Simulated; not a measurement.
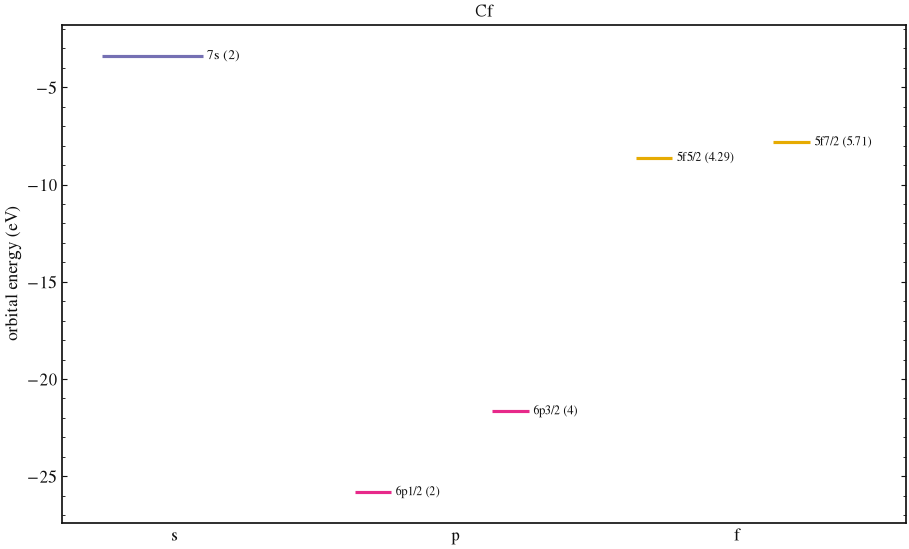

**Figure 1.** The outer levels are drawn by angular momentum (occupations in brackets, the lower j at the left of each column). The highest occupied level is 7s at −3.37 eV. The highest 3 occupied levels, from the top down, are 7s (−3.37 eV), 5f7/2 (−7.82 eV), 5f5/2 (−8.62 eV). Spin-orbit splittings: 5f 0.804 eV, 6p 4.16 eV. The open 5f shell lies under a filled one.

# Cf: atomic calculation

Atomic californium (Cf) in the configuration [Rn] 5f10 7s2 (open shells shared over both j by 2j + 1). The speed of light is set to 205.554 atomic units. Computed at this level: Dirac Kohn-Sham, BLYP, spin-unpolarised, spherical densities, point nucleus (the in-house radial solver).

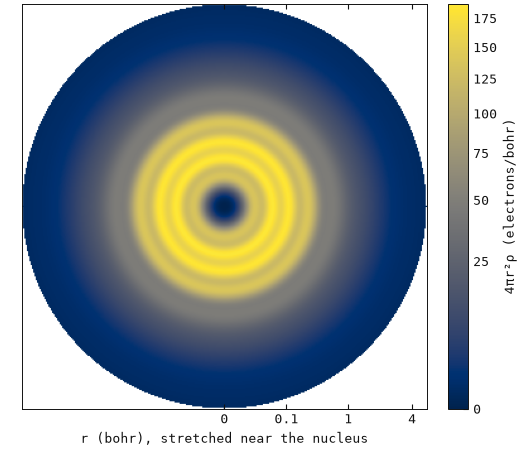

**Figure 2.** The radial density 4πr²ρ as a disc about the nucleus, with the radius drawn as r to the power 0.3. There are 5 maxima, at r = 0.0100, 0.0434, 0.114, 0.269 and 0.619 bohr, parted by minima at 0.0182, 0.0737, 0.197 and 0.540 bohr, inside which lie 2.0, 11.2, 30.7 and 62.7 electrons. The outermost maximum rises little above the minimum before it. The configuration has 7 principal shells, so not every shell has a maximum of its own.

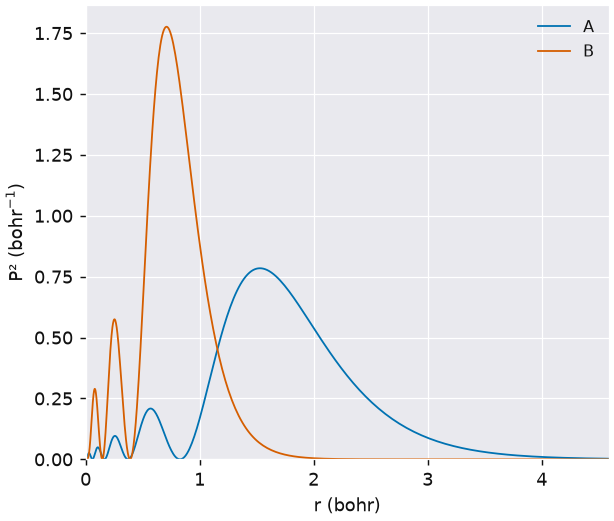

**Figure 3.** The radial probability densities P² (large components) of 6p3/2 and 5d5/2. A is 6p3/2; B is 5d5/2. 5d5/2: outer maximum at 0.710 bohr, ⟨r⟩ = 0.779 bohr, 2 nodes, eigenvalue −126.3 eV; 6p3/2: outer maximum at 1.53 bohr, ⟨r⟩ = 1.76 bohr, 4 nodes, eigenvalue −21.7 eV. The innermost lobes are too small to be seen at this scale.

These pictures come from the run below.

**The input**
```
Z 98
configuration [Rn] 5f10 7s2
relativity Dirac
functional b88,lyp
spin unpolarised
j_filling average
nucleus point
c 205.554
```

Energies in input and log are in hartree, lengths in bohr.

The run was one of a batch that the task file lists, launched with:
```bash
python <driver script> task.json out
```

**Output**
```
1s1/2   1   2.0000       -4489.24276359
2s1/2   1   2.0000        -815.47590160
2p1/2   1   2.0000        -789.65952455
2p3/2   1   4.0000        -721.70341952
3s1/2   1   2.0000        -209.88577288
3p1/2   1   2.0000        -197.48609573
3p3/2   1   4.0000        -181.75962599
3d3/2   1   4.0000        -160.16460314
3d5/2   1   6.0000        -156.31326547
4s1/2   1   2.0000         -54.84332785
4p1/2   1   2.0000         -49.04745023
4p3/2   1   4.0000         -44.84512795
4d3/2   1   4.0000         -34.70829548
4d5/2   1   6.0000         -33.76075475
4f5/2   1   6.0000         -19.95825643
4f7/2   1   8.0000         -19.68169983
5s1/2   1   2.0000         -12.10101379
5p1/2   1   2.0000          -9.75608707
5p3/2   1   4.0000          -8.69345341
5d3/2   1   4.0000          -4.84339030
5d5/2   1   6.0000          -4.64292911
5f5/2   1   4.2857          -0.31682517
5f7/2   1   5.7143          -0.28727058
6s1/2   1   2.0000          -1.59823359
6p1/2   1   2.0000          -0.94852546
6p3/2   1   4.0000          -0.79565584
7s1/2   1   2.0000          -0.12393268
Etot -31036.835137177855
Ekin 33765.83627653628
Encl -76152.00690257884
Eh 11853.601693486533
Exc -504.2662046218315
err 8.487709769970683e-09
it 15
```

**Slater integrals of the outer shells (hartree)**

```csv
integral,value
"F0(7s1/2,7s1/2)",0.2059
"F0(7s1/2,5f7/2)",0.2660
"G3(7s1/2,5f7/2)",0.0102
"F0(7s1/2,5f5/2)",0.2662
"G3(7s1/2,5f5/2)",0.0099
"F0(7s1/2,6p3/2)",0.2578
"G1(7s1/2,6p3/2)",0.0193
"F0(5f7/2,5f7/2)",0.8050
"F2(5f7/2,5f7/2)",0.3952
"F4(5f7/2,5f7/2)",0.2569
"F6(5f7/2,5f7/2)",0.1883
"F0(5f7/2,5f5/2)",0.8109
"F2(5f7/2,5f5/2)",0.3985
"F4(5f7/2,5f5/2)",0.2592
"F6(5f7/2,5f5/2)",0.1900
"G0(5f7/2,5f5/2)",0.8100
"G2(5f7/2,5f5/2)",0.3982
"G4(5f7/2,5f5/2)",0.2590
"G6(5f7/2,5f5/2)",0.1899
"F0(5f7/2,6p3/2)",0.5922
```

**Results in brief**

- outcome: converged
- total energy: −31036.8351 hartree
- kinetic energy: 33765.8363 hartree
- electron–nucleus energy: −76152.0069 hartree
- Hartree energy: 11853.6017 hartree
- exchange–correlation energy: −504.266205 hartree
- radius at density 0.001 e/bohr³: 5.28 bohr
- SCF iterations: 15
- hardware: 1 thread of Arm Neoverse N1, 77 GiB of memory available, shared host

**Notes**

The speed of light is 1.5 times its true value, so the relativistic shifts and splittings are not those of the real element.

Cost: the run behind this took 0.3 s on one thread of Arm Neoverse N1. The machine was shared with other jobs, which can slow a run.
